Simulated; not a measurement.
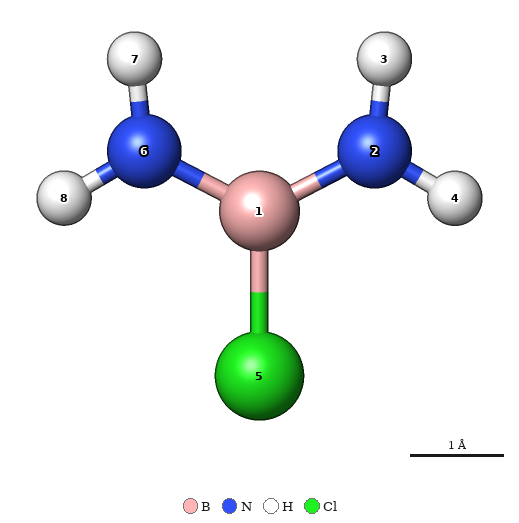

Figure 1. The starting structure (ball-and-stick view, seen on its broad side; atoms are numbered from 1 in the order of the input). Bond lengths as drawn: B–Cl 1.80 Å, B–N 1.41 Å and H–N 1.01 Å.

# Molecular dynamics, with input and output: BN2H4Cl (part 1 of 4)

The run: molecular dynamics of BN2H4Cl. Method and program: RKS PBE0/def2-SVP.

It belongs to a series of runs on one base structure; here: dynamics from the start. Figures and captions count atoms from 1; the log counts them from 0 in places.

The input
```yaml
crystal:
  periodic: [false, false, false]
  atoms:
    - { symbol: B, position_ang: [-0.087019, 0.0832, 0.053009] }
    - { symbol: "N", position_ang: [-0.017748, -0.100189, 1.446543] }
    - { symbol: H, position_ang: [-0.81803, -0.313861, 2.024083] }
    - { symbol: H, position_ang: [0.852729, -0.019956, 1.950095] }
    - { symbol: Cl, position_ang: [1.43805, 0.471251, -0.814761] }
    - { symbol: "N", position_ang: [-1.265811, -0.015712, -0.709236] }
    - { symbol: H, position_ang: [-2.170515, -0.233387, -0.317053] }
    - { symbol: H, position_ang: [-1.265755, 0.128654, -1.707679] }
basis:
  gaussian: { orbitals: def2-SVP }
hamiltonian:
  xc: pbe0
md:
  timestep: 0.5
  n_steps: 100
  ensemble: nve_milne
  temperature: 300.0
  initial_velocities: maxwell_boltzmann
  seed: 807310
```

Machine: 1 thread of Intel Xeon (Granite Rapids), 32 GiB of memory available, shared host.

Launch command:
```bash
dft run input.yaml --threads 1 --pin off --max-ram 2048MiB --backend cpu --events-out ev --progress --plain --runs-dir out
```

The program's output
```
Engine: dft, x86_64-unknown-linux-gnu
Functional definition: PBE0
  parameter a = 0.25
  parameter kappa = 0.804
  parameter beta = 0.06672455060314922
  exchange = (1 - a)*pbe_x(kappa = kappa, mu = beta*pi^2/3) + a*exact_x
  correlation = pbe_c(beta = beta)
878 factors; integrals over basis functions are off by at most 4.5e-4 eV
mean field evaluation 1: about -16224.7984 eV, gradient 6.3e1 eV
mean field evaluation 2: about -16220.2042 eV, gradient 7.7e1 eV
mean field evaluation 4: about -16232.6929 eV, gradient 1.3e0 eV
mean field evaluation 8: about -16232.7406 eV, gradient 4.9e-2 eV
mean field -16232.74056674 eV, -596.5422128809 hartree, gradient 9.6e-6 eV, S^2 0.000000; 0 other end points of the search recorded, 0 dependent functions left out
the calculation of the forces begins
reference -16232.74058840 eV, -596.5422136771 hartree; 20, 20 occupied and 60, 60 virtual orbitals, 878 factors
md step     0: t =     0.00 fs  T =   300.0 K  F+E_penalty+E_count = -16232.74056674 eV  E_kin = 0.232668 eV  conserved = -16232.50789874 eV  (25 SCF iters)
these checks for a lower state are left out or cut short: starts, cluster_reference, orbital_swaps, neighbouring_geometries, increment
878 factors; integrals over basis functions are off by at most 4.4e-4 eV
mean field evaluation 16: about -16232.6889 eV, gradient 9.5e-1 eV
mean field -16232.73480484 eV, -596.5420011350 hartree, gradient 6.5e-6 eV, S^2 0.000000; 0 other end points of the search recorded, 0 dependent functions left out
the calculation of the forces begins
reference -16232.73482656 eV, -596.5420019334 hartree; 20, 20 occupied and 60, 60 virtual orbitals, 878 factors
md step     1: t =     0.50 fs  T =   292.7 K  F+E_penalty+E_count = -16232.73480484 eV  E_kin = 0.227039 eV  conserved = -16232.50776604 eV  (29 SCF iters)
[... from here on the SCF iterations and repeated set-up lines of each step are left out, up to the last step ...]
md step     2: t =     1.00 fs  T =   273.4 K  F+E_penalty+E_count = -16232.71991808 eV  E_kin = 0.212025 eV  conserved = -16232.50789344 eV  (30 SCF iters)
md step     3: t =     1.50 fs  T =   248.2 K  F+E_penalty+E_count = -16232.70044651 eV  E_kin = 0.192517 eV  conserved = -16232.50792943 eV  (30 SCF iters)
md step     4: t =     2.00 fs  T =   223.8 K  F+E_penalty+E_count = -16232.68151446 eV  E_kin = 0.173607 eV  conserved = -16232.50790754 eV  (23 SCF iters)
md step     5: t =     2.50 fs  T =   205.1 K  F+E_penalty+E_count = -16232.66698208 eV  E_kin = 0.159076 eV  conserved = -16232.50790617 eV  (23 SCF iters)
md step     6: t =     3.00 fs  T =   193.8 K  F+E_penalty+E_count = -16232.65819265 eV  E_kin = 0.150287 eV  conserved = -16232.50790546 eV  (23 SCF iters)
md step     7: t =     3.50 fs  T =   187.9 K  F+E_penalty+E_count = -16232.65365377 eV  E_kin = 0.145736 eV  conserved = -16232.50791821 eV  (23 SCF iters)
md step     8: t =     4.00 fs  T =   183.0 K  F+E_penalty+E_count = -16232.64987069 eV  E_kin = 0.141953 eV  conserved = -16232.50791785 eV  (24 SCF iters)
md step     9: t =     4.50 fs  T =   174.0 K  F+E_penalty+E_count = -16232.64286606 eV  E_kin = 0.134984 eV  conserved = -16232.50788220 eV  (30 SCF iters)
md step    10: t =     5.00 fs  T =   157.6 K  F+E_penalty+E_count = -16232.63012080 eV  E_kin = 0.122198 eV  conserved = -16232.50792253 eV  (30 SCF iters)
md step    11: t =     5.50 fs  T =   134.4 K  F+E_penalty+E_count = -16232.61217220 eV  E_kin = 0.104247 eV  conserved = -16232.50792533 eV  (24 SCF iters)
md step    12: t =     6.00 fs  T =   109.6 K  F+E_penalty+E_count = -16232.59287191 eV  E_kin = 0.084976 eV  conserved = -16232.50789600 eV  (23 SCF iters)
md step    13: t =     6.50 fs  T =    90.2 K  F+E_penalty+E_count = -16232.57791746 eV  E_kin = 0.069991 eV  conserved = -16232.50792600 eV  (23 SCF iters)
md step    14: t =     7.00 fs  T =    82.5 K  F+E_penalty+E_count = -16232.57193753 eV  E_kin = 0.064010 eV  conserved = -16232.50792710 eV  (23 SCF iters)
md step    15: t =     7.50 fs  T =    87.7 K  F+E_penalty+E_count = -16232.57590910 eV  E_kin = 0.067982 eV  conserved = -16232.50792711 eV  (23 SCF iters)
md step    16: t =     8.00 fs  T =   101.4 K  F+E_penalty+E_count = -16232.58654377 eV  E_kin = 0.078637 eV  conserved = -16232.50790670 eV  (23 SCF iters)
md step    17: t =     8.50 fs  T =   116.1 K  F+E_penalty+E_count = -16232.59795908 eV  E_kin = 0.090053 eV  conserved = -16232.50790581 eV  (23 SCF iters)
md step    18: t =     9.00 fs  T =   124.8 K  F+E_penalty+E_count = -16232.60473788 eV  E_kin = 0.096806 eV  conserved = -16232.50793223 eV  (30 SCF iters)
md step    19: t =     9.50 fs  T =   124.4 K  F+E_penalty+E_count = -16232.60433971 eV  E_kin = 0.096449 eV  conserved = -16232.50789111 eV  (25 SCF iters)
md step    20: t =    10.00 fs  T =   115.9 K  F+E_penalty+E_count = -16232.59782498 eV  E_kin = 0.089924 eV  conserved = -16232.50790080 eV  (30 SCF iters)
md step    21: t =    10.50 fs  T =   104.4 K  F+E_penalty+E_count = -16232.58893300 eV  E_kin = 0.081007 eV  conserved = -16232.50792620 eV  (23 SCF iters)
md step    22: t =    11.00 fs  T =    95.7 K  F+E_penalty+E_count = -16232.58215893 eV  E_kin = 0.074251 eV  conserved = -16232.50790794 eV  (23 SCF iters)
md step    23: t =    11.50 fs  T =    94.1 K  F+E_penalty+E_count = -16232.58090054 eV  E_kin = 0.072989 eV  conserved = -16232.50791150 eV  (23 SCF iters)
md step    24: t =    12.00 fs  T =   100.8 K  F+E_penalty+E_count = -16232.58610965 eV  E_kin = 0.078207 eV  conserved = -16232.50790292 eV  (22 SCF iters)
md step    25: t =    12.50 fs  T =   113.5 K  F+E_penalty+E_count = -16232.59592251 eV  E_kin = 0.087997 eV  conserved = -16232.50792590 eV  (23 SCF iters)
md step    26: t =    13.00 fs  T =   127.0 K  F+E_penalty+E_count = -16232.60643218 eV  E_kin = 0.098517 eV  conserved = -16232.50791543 eV  (30 SCF iters)
md step    27: t =    13.50 fs  T =   135.8 K  F+E_penalty+E_count = -16232.61318259 eV  E_kin = 0.105302 eV  conserved = -16232.50788061 eV  (31 SCF iters)
md step    28: t =    14.00 fs  T =   135.7 K  F+E_penalty+E_count = -16232.61317121 eV  E_kin = 0.105238 eV  conserved = -16232.50793317 eV  (30 SCF iters)
md step    29: t =    14.50 fs  T =   127.1 K  F+E_penalty+E_count = -16232.60651356 eV  E_kin = 0.098593 eV  conserved = -16232.50792053 eV  (30 SCF iters)
md step    30: t =    15.00 fs  T =   114.6 K  F+E_penalty+E_count = -16232.59680984 eV  E_kin = 0.088916 eV  conserved = -16232.50789424 eV  (24 SCF iters)
md step    31: t =    15.50 fs  T =   105.5 K  F+E_penalty+E_count = -16232.58975168 eV  E_kin = 0.081819 eV  conserved = -16232.50793227 eV  (23 SCF iters)
md step    32: t =    16.00 fs  T =   106.1 K  F+E_penalty+E_count = -16232.59022125 eV  E_kin = 0.082293 eV  conserved = -16232.50792857 eV  (23 SCF iters)
md step    33: t =    16.50 fs  T =   118.3 K  F+E_penalty+E_count = -16232.59968520 eV  E_kin = 0.091760 eV  conserved = -16232.50792532 eV  (23 SCF iters)
md step    34: t =    17.00 fs  T =   138.6 K  F+E_penalty+E_count = -16232.61543630 eV  E_kin = 0.107531 eV  conserved = -16232.50790512 eV  (23 SCF iters)
md step    35: t =    17.50 fs  T =   160.1 K  F+E_penalty+E_count = -16232.63210559 eV  E_kin = 0.124192 eV  conserved = -16232.50791362 eV  (30 SCF iters)
md step    36: t =    18.00 fs  T =   176.2 K  F+E_penalty+E_count = -16232.64457796 eV  E_kin = 0.136648 eV  conserved = -16232.50793026 eV  (30 SCF iters)
md step    37: t =    18.50 fs  T =   183.6 K  F+E_penalty+E_count = -16232.65028980 eV  E_kin = 0.142406 eV  conserved = -16232.50788364 eV  (30 SCF iters)
md step    38: t =    19.00 fs  T =   183.1 K  F+E_penalty+E_count = -16232.64993678 eV  E_kin = 0.142031 eV  conserved = -16232.50790627 eV  (26 SCF iters)
md step    39: t =    19.50 fs  T =   178.8 K  F+E_penalty+E_count = -16232.64661332 eV  E_kin = 0.138686 eV  conserved = -16232.50792780 eV  (30 SCF iters)
md step    40: t =    20.00 fs  T =   175.6 K  F+E_penalty+E_count = -16232.64405551 eV  E_kin = 0.136155 eV  conserved = -16232.50790061 eV  (23 SCF iters)
md step    41: t =    20.50 fs  T =   176.8 K  F+E_penalty+E_count = -16232.64499253 eV  E_kin = 0.137085 eV  conserved = -16232.50790795 eV  (23 SCF iters)
md step    42: t =    21.00 fs  T =   183.2 K  F+E_penalty+E_count = -16232.65000627 eV  E_kin = 0.142096 eV  conserved = -16232.50791034 eV  (23 SCF iters)
md step    43: t =    21.50 fs  T =   192.6 K  F+E_penalty+E_count = -16232.65732776 eV  E_kin = 0.149407 eV  conserved = -16232.50792122 eV  (24 SCF iters)
md step    44: t =    22.00 fs  T =   200.7 K  F+E_penalty+E_count = -16232.66355767 eV  E_kin = 0.155654 eV  conserved = -16232.50790339 eV  (31 SCF iters)
md step    45: t =    22.50 fs  T =   202.5 K  F+E_penalty+E_count = -16232.66493145 eV  E_kin = 0.157039 eV  conserved = -16232.50789220 eV  (31 SCF iters)
md step    46: t =    23.00 fs  T =   194.7 K  F+E_penalty+E_count = -16232.65896623 eV  E_kin = 0.151036 eV  conserved = -16232.50793023 eV  (31 SCF iters)
md step    47: t =    23.50 fs  T =   177.7 K  F+E_penalty+E_count = -16232.64576176 eV  E_kin = 0.137855 eV  conserved = -16232.50790649 eV  (31 SCF iters)
md step    48: t =    24.00 fs  T =   155.2 K  F+E_penalty+E_count = -16232.62827593 eV  E_kin = 0.120375 eV  conserved = -16232.50790095 eV  (31 SCF iters)
md step    49: t =    24.50 fs  T =   133.2 K  F+E_penalty+E_count = -16232.61122965 eV  E_kin = 0.103303 eV  conserved = -16232.50792631 eV  (24 SCF iters)
md step    50: t =    25.00 fs  T =   117.3 K  F+E_penalty+E_count = -16232.59888000 eV  E_kin = 0.090961 eV  conserved = -16232.50791941 eV  (23 SCF iters)
md step    51: t =    25.50 fs  T =   109.8 K  F+E_penalty+E_count = -16232.59305358 eV  E_kin = 0.085131 eV  conserved = -16232.50792267 eV  (23 SCF iters)
md step    52: t =    26.00 fs  T =   109.1 K  F+E_penalty+E_count = -16232.59248638 eV  E_kin = 0.084586 eV  conserved = -16232.50790026 eV  (23 SCF iters)
md step    53: t =    26.50 fs  T =   110.8 K  F+E_penalty+E_count = -16232.59385516 eV  E_kin = 0.085938 eV  conserved = -16232.50791696 eV  (23 SCF iters)
md step    54: t =    27.00 fs  T =   110.8 K  F+E_penalty+E_count = -16232.59385642 eV  E_kin = 0.085931 eV  conserved = -16232.50792521 eV  (24 SCF iters)
md step    55: t =    27.50 fs  T =   107.0 K  F+E_penalty+E_count = -16232.59085591 eV  E_kin = 0.082974 eV  conserved = -16232.50788217 eV  (23 SCF iters)
md step    56: t =    28.00 fs  T =   100.0 K  F+E_penalty+E_count = -16232.58548936 eV  E_kin = 0.077577 eV  conserved = -16232.50791266 eV  (23 SCF iters)
md step    57: t =    28.50 fs  T =    93.1 K  F+E_penalty+E_count = -16232.58011447 eV  E_kin = 0.072193 eV  conserved = -16232.50792178 eV  (23 SCF iters)
md step    58: t =    29.00 fs  T =    89.9 K  F+E_penalty+E_count = -16232.57759596 eV  E_kin = 0.069697 eV  conserved = -16232.50789901 eV  (24 SCF iters)
md step    59: t =    29.50 fs  T =    93.1 K  F+E_penalty+E_count = -16232.58011244 eV  E_kin = 0.072204 eV  conserved = -16232.50790813 eV  (25 SCF iters)
md step    60: t =    30.00 fs  T =   103.6 K  F+E_penalty+E_count = -16232.58822743 eV  E_kin = 0.080319 eV  conserved = -16232.50790827 eV  (23 SCF iters)
md step    61: t =    30.50 fs  T =   119.6 K  F+E_penalty+E_count = -16232.60064599 eV  E_kin = 0.092724 eV  conserved = -16232.50792240 eV  (23 SCF iters)
md step    62: t =    31.00 fs  T =   137.6 K  F+E_penalty+E_count = -16232.61462472 eV  E_kin = 0.106726 eV  conserved = -16232.50789877 eV  (24 SCF iters)
md step    63: t =    31.50 fs  T =   153.3 K  F+E_penalty+E_count = -16232.62681839 eV  E_kin = 0.118924 eV  conserved = -16232.50789440 eV  (31 SCF iters)
md step    64: t =    32.00 fs  T =   163.3 K  F+E_penalty+E_count = -16232.63455168 eV  E_kin = 0.126618 eV  conserved = -16232.50793415 eV  (31 SCF iters)
md step    65: t =    32.50 fs  T =   166.4 K  F+E_penalty+E_count = -16232.63692776 eV  E_kin = 0.129027 eV  conserved = -16232.50790028 eV  (31 SCF iters)
md step    66: t =    33.00 fs  T =   164.2 K  F+E_penalty+E_count = -16232.63526353 eV  E_kin = 0.127364 eV  conserved = -16232.50789980 eV  (31 SCF iters)
md step    67: t =    33.50 fs  T =   160.6 K  F+E_penalty+E_count = -16232.63247864 eV  E_kin = 0.124549 eV  conserved = -16232.50793004 eV  (31 SCF iters)
md step    68: t =    34.00 fs  T =   159.4 K  F+E_penalty+E_count = -16232.63150921 eV  E_kin = 0.123592 eV  conserved = -16232.50791695 eV  (31 SCF iters)
md step    69: t =    34.50 fs  T =   162.3 K  F+E_penalty+E_count = -16232.63375982 eV  E_kin = 0.125845 eV  conserved = -16232.50791476 eV  (22 SCF iters)
md step    70: t =    35.00 fs  T =   168.2 K  F+E_penalty+E_count = -16232.63837117 eV  E_kin = 0.130467 eV  conserved = -16232.50790398 eV  (30 SCF iters)
md step    71: t =    35.50 fs  T =   173.9 K  F+E_penalty+E_count = -16232.64280801 eV  E_kin = 0.134885 eV  conserved = -16232.50792256 eV  (30 SCF iters)
md step    72: t =    36.00 fs  T =   176.0 K  F+E_penalty+E_count = -16232.64440299 eV  E_kin = 0.136487 eV  conserved = -16232.50791632 eV  (32 SCF iters)
md step    73: t =    36.50 fs  T =   172.6 K  F+E_penalty+E_count = -16232.64172068 eV  E_kin = 0.133837 eV  conserved = -16232.50788384 eV  (31 SCF iters)
md step    74: t =    37.00 fs  T =   164.1 K  F+E_penalty+E_count = -16232.63522213 eV  E_kin = 0.127304 eV  conserved = -16232.50791863 eV  (32 SCF iters)
md step    75: t =    37.50 fs  T =   153.5 K  F+E_penalty+E_count = -16232.62697875 eV  E_kin = 0.119062 eV  conserved = -16232.50791630 eV  (31 SCF iters)
md step    76: t =    38.00 fs  T =   144.2 K  F+E_penalty+E_count = -16232.61973644 eV  E_kin = 0.111840 eV  conserved = -16232.50789608 eV  (24 SCF iters)
md step    77: t =    38.50 fs  T =   139.2 K  F+E_penalty+E_count = -16232.61584625 eV  E_kin = 0.107937 eV  conserved = -16232.50790877 eV  (26 SCF iters)
md step    78: t =    39.00 fs  T =   139.8 K  F+E_penalty+E_count = -16232.61633753 eV  E_kin = 0.108425 eV  conserved = -16232.50791221 eV  (23 SCF iters)
md step    79: t =    39.50 fs  T =   145.3 K  F+E_penalty+E_count = -16232.62058636 eV  E_kin = 0.112669 eV  conserved = -16232.50791707 eV  (23 SCF iters)
md step    80: t =    40.00 fs  T =   153.0 K  F+E_penalty+E_count = -16232.62654499 eV  E_kin = 0.118651 eV  conserved = -16232.50789406 eV  (23 SCF iters)
md step    81: t =    40.50 fs  T =   159.3 K  F+E_penalty+E_count = -16232.63145047 eV  E_kin = 0.123545 eV  conserved = -16232.50790569 eV  (30 SCF iters)
md step    82: t =    41.00 fs  T =   161.3 K  F+E_penalty+E_count = -16232.63298716 eV  E_kin = 0.125060 eV  conserved = -16232.50792747 eV  (30 SCF iters)
md step    83: t =    41.50 fs  T =   157.8 K  F+E_penalty+E_count = -16232.63031172 eV  E_kin = 0.122419 eV  conserved = -16232.50789284 eV  (30 SCF iters)
md step    84: t =    42.00 fs  T =   150.3 K  F+E_penalty+E_count = -16232.62450094 eV  E_kin = 0.116591 eV  conserved = -16232.50790965 eV  (24 SCF iters)
md step    85: t =    42.50 fs  T =   142.0 K  F+E_penalty+E_count = -16232.61801485 eV  E_kin = 0.110091 eV  conserved = -16232.50792365 eV  (24 SCF iters)
md step    86: t =    43.00 fs  T =   135.9 K  F+E_penalty+E_count = -16232.61330425 eV  E_kin = 0.105392 eV  conserved = -16232.50791183 eV  (23 SCF iters)
md step    87: t =    43.50 fs  T =   133.5 K  F+E_penalty+E_count = -16232.61149266 eV  E_kin = 0.103576 eV  conserved = -16232.50791694 eV  (23 SCF iters)
md step    88: t =    44.00 fs  T =   134.0 K  F+E_penalty+E_count = -16232.61181100 eV  E_kin = 0.103909 eV  conserved = -16232.50790213 eV  (23 SCF iters)
md step    89: t =    44.50 fs  T =   134.5 K  F+E_penalty+E_count = -16232.61224167 eV  E_kin = 0.104319 eV  conserved = -16232.50792285 eV  (23 SCF iters)
md step    90: t =    45.00 fs  T =   132.7 K  F+E_penalty+E_count = -16232.61086361 eV  E_kin = 0.102950 eV  conserved = -16232.50791329 eV  (23 SCF iters)
md step    91: t =    45.50 fs  T =   127.7 K  F+E_penalty+E_count = -16232.60689020 eV  E_kin = 0.099003 eV  conserved = -16232.50788730 eV  (23 SCF iters)
md step    92: t =    46.00 fs  T =   120.1 K  F+E_penalty+E_count = -16232.60104232 eV  E_kin = 0.093121 eV  conserved = -16232.50792090 eV  (23 SCF iters)
md step    93: t =    46.50 fs  T =   112.4 K  F+E_penalty+E_count = -16232.59512366 eV  E_kin = 0.087211 eV  conserved = -16232.50791295 eV  (23 SCF iters)
md step    94: t =    47.00 fs  T =   107.4 K  F+E_penalty+E_count = -16232.59122837 eV  E_kin = 0.083329 eV  conserved = -16232.50789903 eV  (23 SCF iters)
md step    95: t =    47.50 fs  T =   107.1 K  F+E_penalty+E_count = -16232.59097399 eV  E_kin = 0.083066 eV  conserved = -16232.50790753 eV  (23 SCF iters)
md step    96: t =    48.00 fs  T =   112.2 K  F+E_penalty+E_count = -16232.59491303 eV  E_kin = 0.087002 eV  conserved = -16232.50791126 eV  (23 SCF iters)
md step    97: t =    48.50 fs  T =   121.9 K  F+E_penalty+E_count = -16232.60242918 eV  E_kin = 0.094512 eV  conserved = -16232.50791683 eV  (23 SCF iters)
md step    98: t =    49.00 fs  T =   134.2 K  F+E_penalty+E_count = -16232.61196762 eV  E_kin = 0.104076 eV  conserved = -16232.50789160 eV  (23 SCF iters)
md step    99: t =    49.50 fs  T =   146.6 K  F+E_penalty+E_count = -16232.62157384 eV  E_kin = 0.113666 eV  conserved = -16232.50790770 eV  (26 SCF iters)
these checks for a lower state are left out or cut short: starts, cluster_reference, orbital_swaps, neighbouring_geometries, increment
878 factors; integrals over basis functions are off by at most 5.1e-4 eV
mean field -16232.62970548 eV, -596.5381388047 hartree, gradient 9.9e-6 eV, S^2 0.000000; 0 other end points of the search recorded, 0 dependent functions left out
the calculation of the forces begins
reference -16232.62972712 eV, -596.5381396002 hartree; 20, 20 occupied and 60, 60 virtual orbitals, 878 factors
878 factors; integrals over basis functions are off by at most 5.1e-4 eV
mean field evaluation 736: about -16220.1977 eV, gradient 7.7e1 eV
mean field -16232.62970548 eV, -596.5381388047 hartree, gradient 9.9e-6 eV, S^2 0.000000; 1 other end points of the search recorded, 0 dependent functions left out
the calculation of the forces begins
reference -16232.62972712 eV, -596.5381396002 hartree; 20, 20 occupied and 60, 60 virtual orbitals, 878 factors
md step   100: t =    50.00 fs  T =   157.0 K  F+E_penalty+E_count = -16232.62970548 eV  E_kin = 0.121780 eV  conserved = -16232.50792563 eV  (25 SCF iters)
```

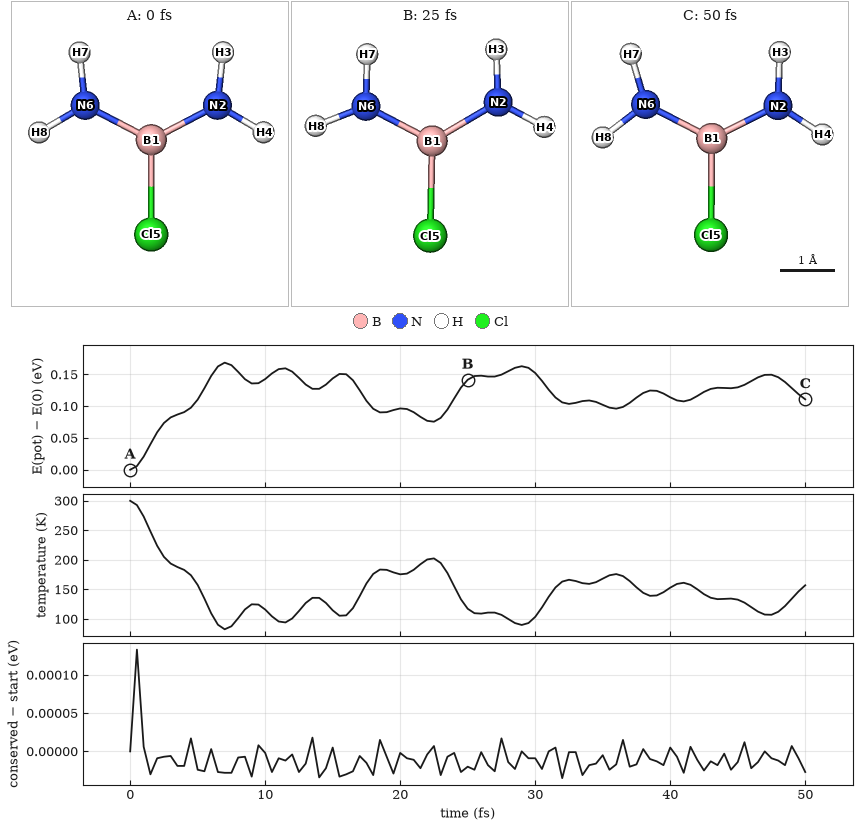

Figure 2. Frames of the molecular dynamics (ball-and-stick, seen on its broad side) above the curves, on which the letters mark them. The trajectory kept here has 101 frames over 50 fs. The temperature starts at 300 K, ranges from 83 to 300 K and averages 136 K over the second half. The potential energy ends 0.111 eV above its first value. The conserved quantity stays within 0.00017 eV. After an unweighted best fit of the last frame on the first, the root-mean-square displacement is 0.07 Å, and H7 has moved furthest (0.12 Å).

The PBE0/def2-SVP dynamics run behind this (8 atoms in its input) took 2.8 min on one thread of Intel Xeon 6975P-C (Granite Rapids). The machine was shared, and the program was a development build.
